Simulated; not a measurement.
# Run report: SiNH₇SeO, molecular dynamics (part 1 of 3)

- system: SiNH₇SeO
- method: RKS LDA/def2-SVP

It belongs to a series of runs on one base structure; here: dynamics from the highest image of the converged band.

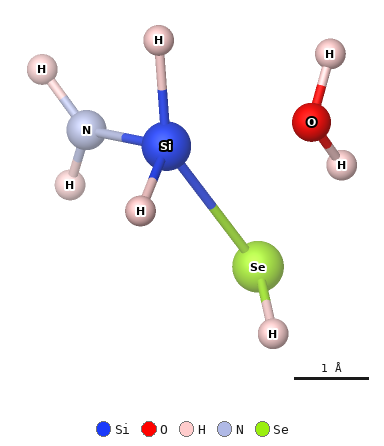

Fig. 1: The input geometry (ball-and-stick view, seen at a tilt). Bond lengths as drawn: H–N 1.02 Å, H–O 0.98 to 1.01 Å, H–Se 1.48 Å, H–Si 1.50 to 1.53 Å, N–Si 1.72 Å and Se–Si 2.46 Å.

**The input**
```yaml
crystal:
  periodic: [false, false, false]
  atoms:
    - { symbol: Si, position_ang: [-0.314294, -0.432271, -0.153901] }
    - { symbol: O, position_ang: [0.16283, -0.100352, 1.866929] }
    - { symbol: H, position_ang: [0.319974, -1.795965, -0.198714] }
    - { symbol: H, position_ang: [-1.689608, -0.60812, 0.484304] }
    - { symbol: "N", position_ang: [-0.913835, 0.324172, -1.582269] }
    - { symbol: H, position_ang: [0.883152, 0.583512, 1.666677] }
    - { symbol: Se, position_ang: [1.728973, 0.922775, -0.322022] }
    - { symbol: H, position_ang: [-0.582321, 0.352133, 2.316722] }
    - { symbol: H, position_ang: [-0.299632, 0.658359, -2.331337] }
    - { symbol: H, position_ang: [-1.909857, 0.297557, -1.818143] }
    - { symbol: H, position_ang: [2.614619, -0.2017, 0.071653] }
basis:
  gaussian: { orbitals: def2-SVP }
hamiltonian:
  xc: lda
md:
  timestep: 0.5
  n_steps: 200
  ensemble: nve
  temperature: 100.0
  initial_velocities: maxwell_boltzmann
  seed: 3762
```

Run as:
```bash
dft run input.yaml --threads 2 --pin off --max-ram 3072MiB --backend cpu --events-out ev --progress --plain --runs-dir out
```

**What the program printed**
```
Engine: dft, x86_64-unknown-linux-gnu
Functional definition: SPW92
  exchange = slater_x
  correlation = pw_c
1263 factors; their error is unknown
mean field evaluation 1: about -76701.8477 eV, gradient 7.7e1 eV
mean field evaluation 2: about -76644.6801 eV, gradient 1.6e2 eV
mean field evaluation 4: about -76712.5669 eV, gradient 1.5e1 eV
mean field evaluation 8: about -76713.1267 eV, gradient 1.9e-1 eV
mean field evaluation 16: about -76712.9855 eV, gradient 1.9e-3 eV
mean field -76712.98551087 eV, -2819.1502195953 hartree, gradient 5.0e-5 eV, S^2 0.000000; 0 other end points of the search recorded, 0 dependent functions left out
the calculation of the forces begins
reference -76712.98554455 eV, -2819.1502208332 hartree; 35, 35 occupied and 78, 78 virtual orbitals, 1263 factors
md step     0: t =     0.00 fs  T =   100.0 K  F+E_penalty+E_count = -76712.98551087 eV  E_kin = 0.116334 eV  conserved = -76712.86917687 eV  (29 SCF iters)
these checks for a lower state are left out or cut short: starts, cluster_reference, orbital_swaps, neighbouring_geometries, increment
1263 factors; their error is unknown
mean field -76712.98199902 eV, -2819.1500905371 hartree, gradient 1.9e-5 eV, S^2 0.000000; 0 other end points of the search recorded, 0 dependent functions left out
the calculation of the forces begins
reference -76712.98203269 eV, -2819.1500917744 hartree; 35, 35 occupied and 78, 78 virtual orbitals, 1263 factors
md step     1: t =     0.50 fs  T =    97.1 K  F+E_penalty+E_count = -76712.98199902 eV  E_kin = 0.112917 eV  conserved = -76712.86908163 eV  (30 SCF iters)
[... from here on the SCF iterations and repeated set-up lines of each step are left out, up to the last step ...]
md step     2: t =     1.00 fs  T =    89.3 K  F+E_penalty+E_count = -76712.97273246 eV  E_kin = 0.103871 eV  conserved = -76712.86886149 eV  (30 SCF iters)
md step     3: t =     1.50 fs  T =    79.5 K  F+E_penalty+E_count = -76712.96110226 eV  E_kin = 0.092492 eV  conserved = -76712.86861026 eV  (30 SCF iters)
md step     4: t =     2.00 fs  T =    71.0 K  F+E_penalty+E_count = -76712.95100798 eV  E_kin = 0.082581 eV  conserved = -76712.86842653 eV  (30 SCF iters)
md step     5: t =     2.50 fs  T =    66.1 K  F+E_penalty+E_count = -76712.94532122 eV  E_kin = 0.076946 eV  conserved = -76712.86837509 eV  (30 SCF iters)
md step     6: t =     3.00 fs  T =    65.7 K  F+E_penalty+E_count = -76712.94486215 eV  E_kin = 0.076397 eV  conserved = -76712.86846484 eV  (30 SCF iters)
md step     7: t =     3.50 fs  T =    68.4 K  F+E_penalty+E_count = -76712.94824943 eV  E_kin = 0.079600 eV  conserved = -76712.86864962 eV  (30 SCF iters)
md step     8: t =     4.00 fs  T =    72.0 K  F+E_penalty+E_count = -76712.95261712 eV  E_kin = 0.083767 eV  conserved = -76712.86884991 eV  (30 SCF iters)
md step     9: t =     4.50 fs  T =    73.8 K  F+E_penalty+E_count = -76712.95486559 eV  E_kin = 0.085883 eV  conserved = -76712.86898244 eV  (30 SCF iters)
md step    10: t =     5.00 fs  T =    72.2 K  F+E_penalty+E_count = -76712.95297028 eV  E_kin = 0.083981 eV  conserved = -76712.86898929 eV  (30 SCF iters)
md step    11: t =     5.50 fs  T =    67.1 K  F+E_penalty+E_count = -76712.94688399 eV  E_kin = 0.078023 eV  conserved = -76712.86886061 eV  (30 SCF iters)
md step    12: t =     6.00 fs  T =    60.2 K  F+E_penalty+E_count = -76712.93866278 eV  E_kin = 0.070014 eV  conserved = -76712.86864839 eV  (30 SCF iters)
md step    13: t =     6.50 fs  T =    54.3 K  F+E_penalty+E_count = -76712.93162929 eV  E_kin = 0.063175 eV  conserved = -76712.86845431 eV  (30 SCF iters)
md step    14: t =     7.00 fs  T =    51.9 K  F+E_penalty+E_count = -76712.92878848 eV  E_kin = 0.060405 eV  conserved = -76712.86838364 eV  (30 SCF iters)
md step    15: t =     7.50 fs  T =    53.9 K  F+E_penalty+E_count = -76712.93122286 eV  E_kin = 0.062741 eV  conserved = -76712.86848235 eV  (30 SCF iters)
md step    16: t =     8.00 fs  T =    59.1 K  F+E_penalty+E_count = -76712.93740655 eV  E_kin = 0.068704 eV  conserved = -76712.86870258 eV  (30 SCF iters)
md step    17: t =     8.50 fs  T =    64.5 K  F+E_penalty+E_count = -76712.94392459 eV  E_kin = 0.074991 eV  conserved = -76712.86893310 eV  (30 SCF iters)
md step    18: t =     9.00 fs  T =    67.2 K  F+E_penalty+E_count = -76712.94718445 eV  E_kin = 0.078123 eV  conserved = -76712.86906158 eV  (30 SCF iters)
md step    19: t =     9.50 fs  T =    65.4 K  F+E_penalty+E_count = -76712.94514887 eV  E_kin = 0.076117 eV  conserved = -76712.86903232 eV  (30 SCF iters)
md step    20: t =    10.00 fs  T =    59.6 K  F+E_penalty+E_count = -76712.93821730 eV  E_kin = 0.069353 eV  conserved = -76712.86886475 eV  (30 SCF iters)
md step    21: t =    10.50 fs  T =    51.8 K  F+E_penalty+E_count = -76712.92895036 eV  E_kin = 0.060315 eV  conserved = -76712.86863557 eV  (30 SCF iters)
md step    22: t =    11.00 fs  T =    45.1 K  F+E_penalty+E_count = -76712.92088660 eV  E_kin = 0.052445 eV  conserved = -76712.86844181 eV  (30 SCF iters)
md step    23: t =    11.50 fs  T =    41.8 K  F+E_penalty+E_count = -76712.91702588 eV  E_kin = 0.048664 eV  conserved = -76712.86836177 eV  (29 SCF iters)
md step    24: t =    12.00 fs  T =    43.1 K  F+E_penalty+E_count = -76712.91861717 eV  E_kin = 0.050196 eV  conserved = -76712.86842160 eV  (31 SCF iters)
md step    25: t =    12.50 fs  T =    48.3 K  F+E_penalty+E_count = -76712.92473347 eV  E_kin = 0.056143 eV  conserved = -76712.86859092 eV  (31 SCF iters)
md step    26: t =    13.00 fs  T =    55.0 K  F+E_penalty+E_count = -76712.93273612 eV  E_kin = 0.063937 eV  conserved = -76712.86879958 eV  (30 SCF iters)
md step    27: t =    13.50 fs  T =    60.5 K  F+E_penalty+E_count = -76712.93937257 eV  E_kin = 0.070406 eV  conserved = -76712.86896649 eV  (30 SCF iters)
md step    28: t =    14.00 fs  T =    62.8 K  F+E_penalty+E_count = -76712.94205622 eV  E_kin = 0.073029 eV  conserved = -76712.86902710 eV  (30 SCF iters)
md step    29: t =    14.50 fs  T =    61.0 K  F+E_penalty+E_count = -76712.93988588 eV  E_kin = 0.070931 eV  conserved = -76712.86895445 eV  (30 SCF iters)
md step    30: t =    15.00 fs  T =    56.1 K  F+E_penalty+E_count = -76712.93405683 eV  E_kin = 0.065284 eV  conserved = -76712.86877234 eV  (30 SCF iters)
md step    31: t =    15.50 fs  T =    50.6 K  F+E_penalty+E_count = -76712.92744327 eV  E_kin = 0.058884 eV  conserved = -76712.86855952 eV  (30 SCF iters)
md step    32: t =    16.00 fs  T =    47.2 K  F+E_penalty+E_count = -76712.92335654 eV  E_kin = 0.054935 eV  conserved = -76712.86842180 eV  (31 SCF iters)
md step    33: t =    16.50 fs  T =    47.7 K  F+E_penalty+E_count = -76712.92392496 eV  E_kin = 0.055490 eV  conserved = -76712.86843479 eV  (31 SCF iters)
md step    34: t =    17.00 fs  T =    51.9 K  F+E_penalty+E_count = -76712.92893674 eV  E_kin = 0.060339 eV  conserved = -76712.86859734 eV  (31 SCF iters)
md step    35: t =    17.50 fs  T =    57.6 K  F+E_penalty+E_count = -76712.93587565 eV  E_kin = 0.067051 eV  conserved = -76712.86882507 eV  (30 SCF iters)
md step    36: t =    18.00 fs  T =    62.1 K  F+E_penalty+E_count = -76712.94121064 eV  E_kin = 0.072210 eV  conserved = -76712.86900014 eV  (30 SCF iters)
md step    37: t =    18.50 fs  T =    62.9 K  F+E_penalty+E_count = -76712.94220218 eV  E_kin = 0.073165 eV  conserved = -76712.86903720 eV  (30 SCF iters)
md step    38: t =    19.00 fs  T =    59.6 K  F+E_penalty+E_count = -76712.93823462 eV  E_kin = 0.069313 eV  conserved = -76712.86892196 eV  (30 SCF iters)
md step    39: t =    19.50 fs  T =    53.6 K  F+E_penalty+E_count = -76712.93105764 eV  E_kin = 0.062347 eV  conserved = -76712.86871048 eV  (30 SCF iters)
md step    40: t =    20.00 fs  T =    47.6 K  F+E_penalty+E_count = -76712.92392788 eV  E_kin = 0.055429 eV  conserved = -76712.86849905 eV  (30 SCF iters)
md step    41: t =    20.50 fs  T =    44.5 K  F+E_penalty+E_count = -76712.92012052 eV  E_kin = 0.051741 eV  conserved = -76712.86837923 eV  (29 SCF iters)
md step    42: t =    21.00 fs  T =    45.6 K  F+E_penalty+E_count = -76712.92150206 eV  E_kin = 0.053103 eV  conserved = -76712.86839912 eV  (30 SCF iters)
md step    43: t =    21.50 fs  T =    50.9 K  F+E_penalty+E_count = -76712.92777126 eV  E_kin = 0.059225 eV  conserved = -76712.86854611 eV  (30 SCF iters)
md step    44: t =    22.00 fs  T =    58.3 K  F+E_penalty+E_count = -76712.93663942 eV  E_kin = 0.067881 eV  conserved = -76712.86875872 eV  (30 SCF iters)
md step    45: t =    22.50 fs  T =    65.2 K  F+E_penalty+E_count = -76712.94478651 eV  E_kin = 0.075831 eV  conserved = -76712.86895504 eV  (30 SCF iters)
md step    46: t =    23.00 fs  T =    68.8 K  F+E_penalty+E_count = -76712.94914922 eV  E_kin = 0.080086 eV  conserved = -76712.86906316 eV  (30 SCF iters)
md step    47: t =    23.50 fs  T =    67.9 K  F+E_penalty+E_count = -76712.94806421 eV  E_kin = 0.079023 eV  conserved = -76712.86904088 eV  (30 SCF iters)
md step    48: t =    24.00 fs  T =    62.8 K  F+E_penalty+E_count = -76712.94192277 eV  E_kin = 0.073030 eV  conserved = -76712.86889249 eV  (30 SCF iters)
md step    49: t =    24.50 fs  T =    55.4 K  F+E_penalty+E_count = -76712.93309957 eV  E_kin = 0.064429 eV  conserved = -76712.86867082 eV  (30 SCF iters)
md step    50: t =    25.00 fs  T =    48.7 K  F+E_penalty+E_count = -76712.92508196 eV  E_kin = 0.056611 eV  conserved = -76712.86847124 eV  (30 SCF iters)
md step    51: t =    25.50 fs  T =    45.2 K  F+E_penalty+E_count = -76712.92097706 eV  E_kin = 0.052585 eV  conserved = -76712.86839161 eV  (30 SCF iters)
md step    52: t =    26.00 fs  T =    46.0 K  F+E_penalty+E_count = -76712.92201506 eV  E_kin = 0.053538 eV  conserved = -76712.86847682 eV  (30 SCF iters)
md step    53: t =    26.50 fs  T =    50.0 K  F+E_penalty+E_count = -76712.92687981 eV  E_kin = 0.058194 eV  conserved = -76712.86868535 eV  (30 SCF iters)
md step    54: t =    27.00 fs  T =    54.5 K  F+E_penalty+E_count = -76712.93235301 eV  E_kin = 0.063444 eV  conserved = -76712.86890895 eV  (30 SCF iters)
md step    55: t =    27.50 fs  T =    56.7 K  F+E_penalty+E_count = -76712.93496993 eV  E_kin = 0.065936 eV  conserved = -76712.86903343 eV  (30 SCF iters)
md step    56: t =    28.00 fs  T =    54.8 K  F+E_penalty+E_count = -76712.93277035 eV  E_kin = 0.063770 eV  conserved = -76712.86900044 eV  (30 SCF iters)
md step    57: t =    28.50 fs  T =    49.3 K  F+E_penalty+E_count = -76712.92622662 eV  E_kin = 0.057398 eV  conserved = -76712.86882852 eV  (30 SCF iters)
md step    58: t =    29.00 fs  T =    42.4 K  F+E_penalty+E_count = -76712.91796792 eV  E_kin = 0.049368 eV  conserved = -76712.86860019 eV  (30 SCF iters)
md step    59: t =    29.50 fs  T =    37.0 K  F+E_penalty+E_count = -76712.91151668 eV  E_kin = 0.043098 eV  conserved = -76712.86841866 eV  (30 SCF iters)
md step    60: t =    30.00 fs  T =    35.5 K  F+E_penalty+E_count = -76712.90968846 eV  E_kin = 0.041328 eV  conserved = -76712.86836060 eV  (30 SCF iters)
md step    61: t =    30.50 fs  T =    38.6 K  F+E_penalty+E_count = -76712.91339510 eV  E_kin = 0.044951 eV  conserved = -76712.86844421 eV  (29 SCF iters)
md step    62: t =    31.00 fs  T =    45.3 K  F+E_penalty+E_count = -76712.92134605 eV  E_kin = 0.052717 eV  conserved = -76712.86862855 eV  (30 SCF iters)
md step    63: t =    31.50 fs  T =    53.2 K  F+E_penalty+E_count = -76712.93067413 eV  E_kin = 0.061836 eV  conserved = -76712.86883787 eV  (30 SCF iters)
md step    64: t =    32.00 fs  T =    59.4 K  F+E_penalty+E_count = -76712.93811179 eV  E_kin = 0.069118 eV  conserved = -76712.86899408 eV  (30 SCF iters)
md step    65: t =    32.50 fs  T =    62.0 K  F+E_penalty+E_count = -76712.94121476 eV  E_kin = 0.072171 eV  conserved = -76712.86904366 eV  (30 SCF iters)
md step    66: t =    33.00 fs  T =    60.4 K  F+E_penalty+E_count = -76712.93922960 eV  E_kin = 0.070262 eV  conserved = -76712.86896779 eV  (29 SCF iters)
md step    67: t =    33.50 fs  T =    55.5 K  F+E_penalty+E_count = -76712.93337950 eV  E_kin = 0.064587 eV  conserved = -76712.86879222 eV  (30 SCF iters)
md step    68: t =    34.00 fs  T =    49.7 K  F+E_penalty+E_count = -76712.92643173 eV  E_kin = 0.057844 eV  conserved = -76712.86858725 eV  (30 SCF iters)
md step    69: t =    34.50 fs  T =    45.7 K  F+E_penalty+E_count = -76712.92157743 eV  E_kin = 0.053130 eV  conserved = -76712.86844748 eV  (30 SCF iters)
md step    70: t =    35.00 fs  T =    45.2 K  F+E_penalty+E_count = -76712.92097263 eV  E_kin = 0.052527 eV  conserved = -76712.86844514 eV  (30 SCF iters)
md step    71: t =    35.50 fs  T =    48.2 K  F+E_penalty+E_count = -76712.92463982 eV  E_kin = 0.056054 eV  conserved = -76712.86858552 eV  (30 SCF iters)
md step    72: t =    36.00 fs  T =    53.0 K  F+E_penalty+E_count = -76712.93040435 eV  E_kin = 0.061608 eV  conserved = -76712.86879665 eV  (30 SCF iters)
md step    73: t =    36.50 fs  T =    56.8 K  F+E_penalty+E_count = -76712.93499874 eV  E_kin = 0.066030 eV  conserved = -76712.86896900 eV  (30 SCF iters)
md step    74: t =    37.00 fs  T =    57.4 K  F+E_penalty+E_count = -76712.93573923 eV  E_kin = 0.066722 eV  conserved = -76712.86901701 eV  (30 SCF iters)
md step    75: t =    37.50 fs  T =    54.1 K  F+E_penalty+E_count = -76712.93184892 eV  E_kin = 0.062928 eV  conserved = -76712.86892121 eV  (30 SCF iters)
md step    76: t =    38.00 fs  T =    48.2 K  F+E_penalty+E_count = -76712.92477005 eV  E_kin = 0.056037 eV  conserved = -76712.86873300 eV  (30 SCF iters)
md step    77: t =    38.50 fs  T =    42.0 K  F+E_penalty+E_count = -76712.91738757 eV  E_kin = 0.048844 eV  conserved = -76712.86854360 eV  (30 SCF iters)
md step    78: t =    39.00 fs  T =    38.0 K  F+E_penalty+E_count = -76712.91262558 eV  E_kin = 0.044187 eV  conserved = -76712.86843823 eV  (29 SCF iters)
md step    79: t =    39.50 fs  T =    37.5 K  F+E_penalty+E_count = -76712.91212675 eV  E_kin = 0.043671 eV  conserved = -76712.86845579 eV  (31 SCF iters)
md step    80: t =    40.00 fs  T =    40.4 K  F+E_penalty+E_count = -76712.91562612 eV  E_kin = 0.047047 eV  conserved = -76712.86857928 eV  (31 SCF iters)
md step    81: t =    40.50 fs  T =    45.1 K  F+E_penalty+E_count = -76712.92120915 eV  E_kin = 0.052460 eV  conserved = -76712.86874940 eV  (30 SCF iters)
md step    82: t =    41.00 fs  T =    49.3 K  F+E_penalty+E_count = -76712.92621700 eV  E_kin = 0.057319 eV  conserved = -76712.86889822 eV  (30 SCF iters)
md step    83: t =    41.50 fs  T =    51.0 K  F+E_penalty+E_count = -76712.92831959 eV  E_kin = 0.059347 eV  conserved = -76712.86897237 eV  (30 SCF iters)
md step    84: t =    42.00 fs  T =    49.4 K  F+E_penalty+E_count = -76712.92637019 eV  E_kin = 0.057425 eV  conserved = -76712.86894519 eV  (30 SCF iters)
md step    85: t =    42.50 fs  T =    44.7 K  F+E_penalty+E_count = -76712.92083263 eV  E_kin = 0.052011 eV  conserved = -76712.86882185 eV  (30 SCF iters)
md step    86: t =    43.00 fs  T =    38.7 K  F+E_penalty+E_count = -76712.91368343 eV  E_kin = 0.045040 eV  conserved = -76712.86864318 eV  (30 SCF iters)
md step    87: t =    43.50 fs  T =    33.7 K  F+E_penalty+E_count = -76712.90773895 eV  E_kin = 0.039257 eV  conserved = -76712.86848208 eV  (30 SCF iters)
md step    88: t =    44.00 fs  T =    31.9 K  F+E_penalty+E_count = -76712.90550795 eV  E_kin = 0.037092 eV  conserved = -76712.86841601 eV  (30 SCF iters)
md step    89: t =    44.50 fs  T =    34.0 K  F+E_penalty+E_count = -76712.90799700 eV  E_kin = 0.039511 eV  conserved = -76712.86848626 eV  (30 SCF iters)
md step    90: t =    45.00 fs  T =    39.1 K  F+E_penalty+E_count = -76712.91410977 eV  E_kin = 0.045446 eV  conserved = -76712.86866389 eV  (30 SCF iters)
md step    91: t =    45.50 fs  T =    44.9 K  F+E_penalty+E_count = -76712.92110072 eV  E_kin = 0.052239 eV  conserved = -76712.86886138 eV  (30 SCF iters)
md step    92: t =    46.00 fs  T =    48.9 K  F+E_penalty+E_count = -76712.92591558 eV  E_kin = 0.056934 eV  conserved = -76712.86898129 eV  (30 SCF iters)
md step    93: t =    46.50 fs  T =    49.6 K  F+E_penalty+E_count = -76712.92669092 eV  E_kin = 0.057723 eV  conserved = -76712.86896795 eV  (30 SCF iters)
md step    94: t =    47.00 fs  T =    47.1 K  F+E_penalty+E_count = -76712.92361152 eV  E_kin = 0.054776 eV  conserved = -76712.86883549 eV  (30 SCF iters)
md step    95: t =    47.50 fs  T =    43.0 K  F+E_penalty+E_count = -76712.91871093 eV  E_kin = 0.050056 eV  conserved = -76712.86865455 eV  (30 SCF iters)
md step    96: t =    48.00 fs  T =    39.8 K  F+E_penalty+E_count = -76712.91477946 eV  E_kin = 0.046264 eV  conserved = -76712.86851591 eV  (30 SCF iters)
md step    97: t =    48.50 fs  T =    39.1 K  F+E_penalty+E_count = -76712.91395798 eV  E_kin = 0.045473 eV  conserved = -76712.86848540 eV  (30 SCF iters)
md step    98: t =    49.00 fs  T =    41.4 K  F+E_penalty+E_count = -76712.91672278 eV  E_kin = 0.048151 eV  conserved = -76712.86857195 eV  (30 SCF iters)
md step    99: t =    49.50 fs  T =    45.6 K  F+E_penalty+E_count = -76712.92173421 eV  E_kin = 0.053005 eV  conserved = -76712.86872955 eV  (30 SCF iters)
md step   100: t =    50.00 fs  T =    49.6 K  F+E_penalty+E_count = -76712.92653470 eV  E_kin = 0.057649 eV  conserved = -76712.86888567 eV  (30 SCF iters)
md step   101: t =    50.50 fs  T =    51.3 K  F+E_penalty+E_count = -76712.92867366 eV  E_kin = 0.059698 eV  conserved = -76712.86897518 eV  (30 SCF iters)
md step   102: t =    51.00 fs  T =    49.7 K  F+E_penalty+E_count = -76712.92673793 eV  E_kin = 0.057775 eV  conserved = -76712.86896257 eV  (30 SCF iters)
md step   103: t =    51.50 fs  T =    44.8 K  F+E_penalty+E_count = -76712.92093559 eV  E_kin = 0.052089 eV  conserved = -76712.86884697 eV  (30 SCF iters)
md step   104: t =    52.00 fs  T =    38.2 K  F+E_penalty+E_count = -76712.91310773 eV  E_kin = 0.044444 eV  conserved = -76712.86866328 eV  (30 SCF iters)
md step   105: t =    52.50 fs  T =    32.4 K  F+E_penalty+E_count = -76712.90615668 eV  E_kin = 0.037679 eV  conserved = -76712.86847765 eV  (31 SCF iters)
md step   106: t =    53.00 fs  T =    29.8 K  F+E_penalty+E_count = -76712.90298768 eV  E_kin = 0.034618 eV  conserved = -76712.86836991 eV  (31 SCF iters)
md step   107: t =    53.50 fs  T =    31.7 K  F+E_penalty+E_count = -76712.90526908 eV  E_kin = 0.036872 eV  conserved = -76712.86839713 eV  (31 SCF iters)
md step   108: t =    54.00 fs  T =    37.8 K  F+E_penalty+E_count = -76712.91256484 eV  E_kin = 0.044007 eV  conserved = -76712.86855773 eV  (30 SCF iters)
```

Time and hardware: the LDA/def2-SVP dynamics run behind this (11 atoms in its input) needed 3.4 min on 2 threads of AMD EPYC 7B13 (Zen 3), with a peak memory of 0.18 GiB. The host was shared, so the time is rough. The program was a development build.
